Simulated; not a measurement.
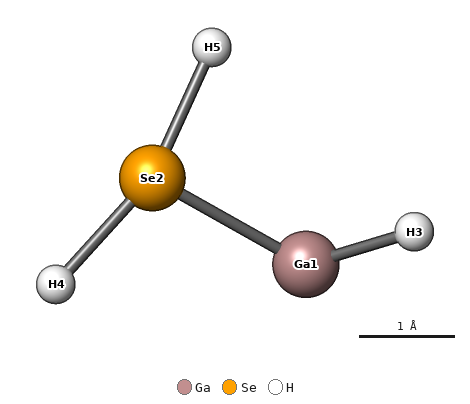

**Figure 1.** The input geometry (ball-and-stick view, seen on its broad side; atoms are numbered from 1 in the order of the input). Sticks mark near contacts. Bond lengths as drawn: Ga–H 1.34 Å, Ga–Se 1.93 Å and H–Se 1.53 to 1.54 Å.

# Run report: GaH3Se, geometry relaxation (part 1 of 2)

System: GaH3Se.
Method: UKS revPBE/def2-mTZVP.

It belongs to a series of runs on one base structure; here: end point B relaxed. Figures and captions count atoms from 1; the log counts them from 0 in places.

## The input
```yaml
crystal:
  periodic: [false, false, false]
  atoms:
    - { symbol: Ga, position_ang: [-0.4603, -0.5785, -0.2312] }
    - { symbol: Se, position_ang: [0.1689, 1.2464, -0.2866] }
    - { symbol: H, position_ang: [-0.4259, -1.2127, 0.9484] }
    - { symbol: H, position_ang: [-0.9252, 2.01155, -1.03386] }
    - { symbol: H, position_ang: [1.522, 0.8472, 0.3207] }
magnetization:
  spin_polarized: true
basis:
  gaussian: { orbitals: def2-mTZVP }
hamiltonian:
  xc: revpbe
relax:
  f_tol: 0.02
  max_steps: 50
output:
  orbitals: {}
```

Launched with:
```bash
dft run input.yaml --threads 2 --pin off --max-ram 3072MiB --backend cpu --events-out ev --progress --plain --runs-dir out
```

## Output
```
The last accepted step is kept in [file] (removed where the run ends without a failure and the disk answers)
Engine: dft, aarch64-unknown-linux-gnu
Functional definition: revPBE
  parameter kappa = 1.245
  parameter beta = 0.06672455060314922
  exchange = pbe_x(kappa = kappa, mu = beta*pi^2/3)
  correlation = pbe_c(beta = beta)
877 factors; their error is unknown
mean field evaluation 1: about -117755.1723 eV, gradient 3.2e1 eV
mean field evaluation 2: about -117718.2301 eV, gradient 8.3e1 eV
mean field evaluation 4: about -117756.7125 eV, gradient 1.7e1 eV
mean field evaluation 8: about -117758.1877 eV, gradient 1.2e1 eV
mean field evaluation 16: about -117760.3059 eV, gradient 6.6e-6 eV
mean field evaluation 32: about -117758.4963 eV, gradient 3.5e1 eV
mean field evaluation 64: about -117761.0647 eV, gradient 2.0e-5 eV
mean field -117761.06474373 eV, -4327.6393080155 hartree, gradient 2.6e-5 eV, S^2 1.007384; 9 other end points of the search recorded, 0 dependent functions left out
the calculation of the forces begins
reference -117761.06478758 eV, -4327.6393096269 hartree; 34, 34 occupied and 47, 47 virtual orbitals, 877 factors
relax step   1: F+E_penalty+E_count = -117761.06474373 eV  Δ(F+E_penalty+E_count) = +0.000e0 eV  max|allowed force component| = 1.111e1 eV/Å  Δτ_max = 0.0000 Å  (169 SCF iters, accepted)
these checks for a lower state are left out or cut short: starts, cluster_reference, orbital_swaps, neighbouring_geometries, increment
877 factors; their error is unknown
mean field -117763.80137853 eV, -4327.7398774893 hartree, gradient 1.8e-5 eV, S^2 0.998332; 0 other end points of the search recorded, 0 dependent functions left out
[... from here on the field's lines of each further geometry are left out, up to the last ...]
relax step   2: F+E_penalty+E_count = -117763.80137853 eV  Δ(F+E_penalty+E_count) = -2.737e0 eV  max|allowed force component| = 2.223e0 eV/Å  Δτ_max = 0.1950 Å  (35 SCF iters, accepted)
relax step   3: F+E_penalty+E_count = -117764.31757360 eV  Δ(F+E_penalty+E_count) = -5.162e-1 eV  max|allowed force component| = 8.901e-1 eV/Å  Δτ_max = 0.1997 Å  (35 SCF iters, accepted)
relax step   4: F+E_penalty+E_count = -117764.45822531 eV  Δ(F+E_penalty+E_count) = -1.407e-1 eV  max|allowed force component| = 9.438e-1 eV/Å  Δτ_max = 0.1956 Å  (45 SCF iters, accepted)
relax step   5: F+E_penalty+E_count = -117764.64836608 eV  Δ(F+E_penalty+E_count) = -1.901e-1 eV  max|allowed force component| = 8.719e-1 eV/Å  Δτ_max = 0.1948 Å  (107 SCF iters, accepted)
relax step   6: F+E_penalty+E_count = -117764.91435899 eV  Δ(F+E_penalty+E_count) = -2.660e-1 eV  max|allowed force component| = 6.096e-1 eV/Å  Δτ_max = 0.1981 Å  (44 SCF iters, accepted)
relax step   7: F+E_penalty+E_count = -117765.22637946 eV  Δ(F+E_penalty+E_count) = -3.120e-1 eV  max|allowed force component| = 5.642e-1 eV/Å  Δτ_max = 0.1963 Å  (33 SCF iters, accepted)
relax step   8: F+E_penalty+E_count = -117765.56740381 eV  Δ(F+E_penalty+E_count) = -3.410e-1 eV  max|allowed force component| = 6.241e-1 eV/Å  Δτ_max = 0.1958 Å  (32 SCF iters, accepted)
relax step   9: F+E_penalty+E_count = -117765.87964154 eV  Δ(F+E_penalty+E_count) = -3.122e-1 eV  max|allowed force component| = 6.399e-1 eV/Å  Δτ_max = 0.1950 Å  (30 SCF iters, accepted)
relax step  10: F+E_penalty+E_count = -117766.18687923 eV  Δ(F+E_penalty+E_count) = -3.072e-1 eV  max|allowed force component| = 1.205e0 eV/Å  Δτ_max = 0.1950 Å  (30 SCF iters, accepted)
relax step  11: F+E_penalty+E_count = -117766.54156235 eV  Δ(F+E_penalty+E_count) = -3.547e-1 eV  max|allowed force component| = 8.015e-1 eV/Å  Δτ_max = 0.1948 Å  (35 SCF iters, accepted)
relax step  12: F+E_penalty+E_count = -117766.89098830 eV  Δ(F+E_penalty+E_count) = -3.494e-1 eV  max|allowed force component| = 1.232e0 eV/Å  Δτ_max = 0.1955 Å  (36 SCF iters, accepted)
relax step  13: F+E_penalty+E_count = -117767.17987721 eV  Δ(F+E_penalty+E_count) = -2.889e-1 eV  max|allowed force component| = 6.166e-1 eV/Å  Δτ_max = 0.1953 Å  (31 SCF iters, accepted)
relax step  14: F+E_penalty+E_count = -117767.30637726 eV  Δ(F+E_penalty+E_count) = -1.265e-1 eV  max|allowed force component| = 1.776e0 eV/Å  Δτ_max = 0.1966 Å  (31 SCF iters, accepted)
relax step  15: F+E_penalty+E_count = -117767.41043863 eV  Δ(F+E_penalty+E_count) = -1.041e-1 eV  max|allowed force component| = 1.719e-1 eV/Å  Δτ_max = 0.1994 Å  (31 SCF iters, accepted)
relax step  16: F+E_penalty+E_count = -117767.46977575 eV  Δ(F+E_penalty+E_count) = -5.934e-2 eV  max|allowed force component| = 8.987e-2 eV/Å  Δτ_max = 0.2000 Å  (32 SCF iters, accepted)
relax step  17: F+E_penalty+E_count = -117767.49687858 eV  Δ(F+E_penalty+E_count) = -2.710e-2 eV  max|allowed force component| = 1.348e-1 eV/Å  Δτ_max = 0.2000 Å  (32 SCF iters, accepted)
relax step  18: F+E_penalty+E_count = -117767.51151602 eV  Δ(F+E_penalty+E_count) = -1.464e-2 eV  max|allowed force component| = 5.601e-2 eV/Å  Δτ_max = 0.1999 Å  (33 SCF iters, accepted)
relax step  19: F+E_penalty+E_count = -117767.51502163 eV  Δ(F+E_penalty+E_count) = -3.506e-3 eV  max|allowed force component| = 5.568e-2 eV/Å  Δτ_max = 0.1782 Å  (33 SCF iters, accepted)
relax step  20: F+E_penalty+E_count = -117767.51782381 eV  Δ(F+E_penalty+E_count) = -2.802e-3 eV  max|allowed force component| = 7.133e-2 eV/Å  Δτ_max = 0.0999 Å  (32 SCF iters, accepted)
relax step  21: F+E_penalty+E_count = -117767.51917498 eV  Δ(F+E_penalty+E_count) = -1.351e-3 eV  max|allowed force component| = 5.990e-3 eV/Å  Δτ_max = 0.0555 Å  (33 SCF iters, accepted)
relax step  22: F+E_penalty+E_count = -117767.51971742 eV  Δ(F+E_penalty+E_count) = -5.424e-4 eV  max|allowed force component| = 6.336e-2 eV/Å  Δτ_max = 0.0812 Å  (33 SCF iters, accepted)
relax step  23: F+E_penalty+E_count = -117767.51982038 eV  Δ(F+E_penalty+E_count) = -1.030e-4 eV  max|allowed force component| = 8.091e-2 eV/Å  Δτ_max = 0.0883 Å  (33 SCF iters, accepted)
relax step  24: F+E_penalty+E_count = -117767.52006828 eV  Δ(F+E_penalty+E_count) = -2.479e-4 eV  max|allowed force component| = 2.422e-2 eV/Å  Δτ_max = 0.0124 Å  (27 SCF iters, accepted)
the calculation of the forces begins
reference -117767.52013991 eV, -4327.8765394495 hartree; 34, 34 occupied and 47, 47 virtual orbitals, 877 factors
relax step  25: F+E_penalty+E_count = -117767.52009365 eV  Δ(F+E_penalty+E_count) = -2.537e-5 eV  max|allowed force component| = 9.758e-3 eV/Å  Δτ_max = 0.0064 Å  (27 SCF iters, accepted)
```

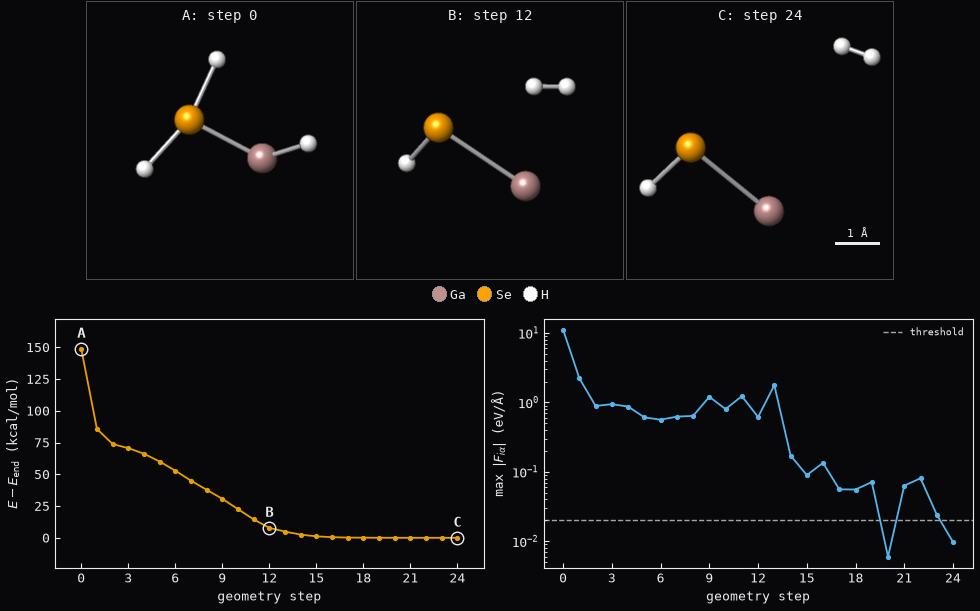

**Figure 2.** Frames of the relaxation (ball-and-stick view, seen on its broad side) above the curves, on which the letters mark them (the first geometry is step 0 here and step 1 in the log).

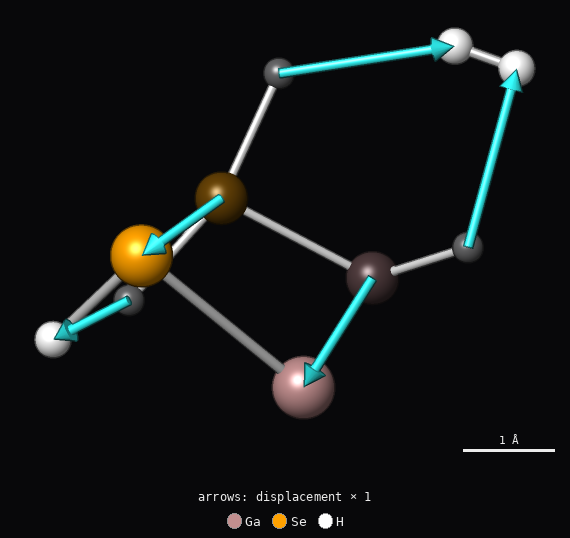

**Figure 3.** Start (faint) and end (solid) with the displacements as teal arrows, at true length (ball-and-stick view, seen on its broad side). The two geometries are laid on each other by the best rigid fit. H3 moves most after the best rigid fit: 2.06 Å. By element the largest moves are H 2.06 Å, Ga 1.45 Å, Se 1.14 Å. Distances before and after: Ga1–H3 1.340 → 4.349 Å, Se2–H5 1.536 → 4.189 Å, H3–H5 2.904 → 0.748 Å, Ga1–Se2 1.931 → 2.492 Å. New bonds form: H3–H5 (2.90 → 0.75 Å). Bonds break: Ga1–H3 (1.34 → 4.35 Å), Se2–H5 (1.54 → 4.19 Å). Among the angles that change: Ga1–Se2–H4 104.7° → 87.2°. After 24 geometry steps the energy has fallen by 148.9 kcal/mol. The largest force component goes from 11 to 0.0098 eV/Å. (Atoms are counted from 1 in the order of the input.)

```
877 factors; their error is unknown
mean field -117767.52009365 eV, -4327.8765377494 hartree, gradient 1.1e-5 eV, S^2 0.000000; 1 other end points of the search recorded, 0 dependent functions left out
the calculation of the forces begins
reference -117767.52013991 eV, -4327.8765394495 hartree; 34, 34 occupied and 47, 47 virtual orbitals, 877 factors
Total energy: -117767.52013991 eV, -4327.8765394495 hartree
Atom 0 at    -1.693765     0.037174    -0.967542 Å, force     0.000076     0.000122     0.000083 eV/Å
Atom 1 at    -0.398416     2.125228    -0.555581 Å, force    -0.005074     0.004134    -0.009758 eV/Å
Atom 2 at     1.362689    -1.555601     1.684494 Å, force     0.001680     0.002814    -0.002306 eV/Å
Atom 3 at    -1.075627     2.695202    -1.762721 Å, force     0.004921    -0.004124     0.009419 eV/Å
Atom 4 at     1.684619    -0.988053     1.318790 Å, force    -0.001603    -0.002946     0.002562 eV/Å
Dipole moment:    -0.253945    -0.312389    -0.142600 e Å
```

## Trajectory as extended XYZ (Å, eV, eV/Å), 25 frames, from step=1 to step=25
```
5
Properties=species:S:1:pos:R:3:forces:R:3 step=1 energy=-117761.06474
Ga   -0.4603   -0.5785   -0.2312   -4.6067  -8.1527  -4.4136
Se    0.1689    1.2464   -0.2866    3.6979  11.1104  -0.2752
H    -0.4259   -1.2127    0.9484    0.5480  -3.1237   4.8853
H    -0.9252    2.0116   -1.0339   -1.3561   0.7665  -1.1736
H     1.5220    0.8472    0.3207    1.7169  -0.6006   0.9772
5
Properties=species:S:1:pos:R:3:forces:R:3 step=2 energy=-117763.80138
Ga   -0.5874   -0.7086   -0.2677   -0.9878  -0.0086  -2.0865
Se    0.2354    1.4292   -0.2995    0.2891   1.4573   0.1989
H    -0.3911   -1.3369    1.0307    0.4882  -1.3580   2.2233
H    -0.9688    2.0788   -1.1075   -0.5349   0.2936  -0.6539
H     1.5914    0.8514    0.3614    0.7455  -0.3843   0.3182
5
Properties=species:S:1:pos:R:3:forces:R:3 step=3 energy=-117764.31757
Ga   -0.6620   -0.6368   -0.2394   -0.1415  -0.1423  -0.2598
Se    0.1993    1.5868   -0.1823   -0.3149   0.8901  -0.0036
H    -0.2658   -1.4465    1.0579    0.1960  -0.3722   0.4092
H    -0.9651    2.0865   -1.2727    0.3846  -0.0945   0.0267
H     1.5732    0.7239    0.3539   -0.1242  -0.2811  -0.1726
5
Properties=species:S:1:pos:R:3:forces:R:3 step=4 energy=-117764.45822
Ga   -0.6389   -0.5788   -0.1860   -0.0843  -0.6082   0.0158
Se    0.1349    1.7336   -0.0701   -0.2332   0.3743  -0.8790
H    -0.1716   -1.5221    1.0785    0.1836   0.1770  -0.0086
H    -0.9009    2.0924   -1.3878    0.8082  -0.0710   0.9438
H     1.4560    0.5889    0.2828   -0.6743   0.1280  -0.0720
5
Properties=species:S:1:pos:R:3:forces:R:3 step=5 energy=-117764.64837
Ga   -0.6072   -0.6085   -0.1885   -0.3038  -0.4674  -0.0587
Se    0.1163    1.7557   -0.0939   -0.1460   0.3848  -0.6765
H    -0.0701   -1.4861    1.1090    0.3165   0.3098  -0.1295
H    -0.8510    2.1682   -1.3898    0.7451  -0.3565   0.8719
H     1.2915    0.4846    0.2806   -0.6118   0.1293  -0.0072
5
Properties=species:S:1:pos:R:3:forces:R:3 step=6 energy=-117764.91436
Ga   -0.6369   -0.6264   -0.2034   -0.6096  -0.4322  -0.1706
Se    0.1187    1.7776   -0.1104    0.0362   0.3103  -0.1200
H     0.0620   -1.3981    1.0948    0.4280   0.3800  -0.1649
H    -0.7776    2.1616   -1.3592    0.4745  -0.3669   0.3940
H     1.1134    0.3993    0.2957   -0.3291   0.1088   0.0616
```

The revPBE/def2-mTZVP relaxation behind this (5 atoms in its input) took 43 s on 2 threads of Arm Neoverse V2, with a peak memory of 0.18 GiB. The host was shared with other jobs. The program was a development build.
